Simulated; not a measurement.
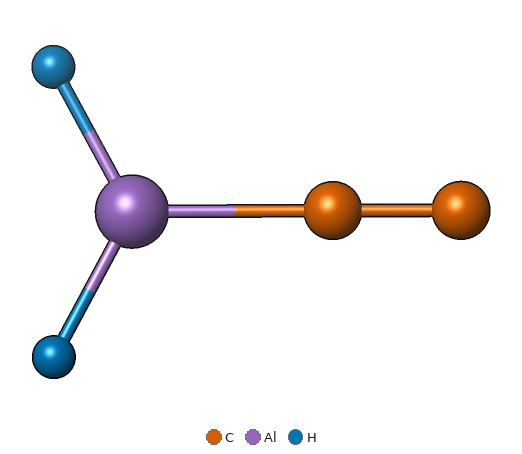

A ball-and-stick model of a molecule. Every bond is drawn as one stick, whatever its order.

Charge 0, doublet. Computed geometry: PBE0-D4/def2-TZVP optimisation. No frequency run is at hand to confirm it as a minimum.

What is the molecular formula?

C2H2Al, 5 atoms: 2 carbon, 2 hydrogen and 1 aluminium.

What is its SMILES?

[C]#[C][AlH2]

Run time: the PBE0-D4/def2-TZVP relaxation behind this (5 atoms in its input) took 19 s of wall time on 2 threads of Arm Neoverse V2. The host was shared, so the time is rough. The program was a development build.
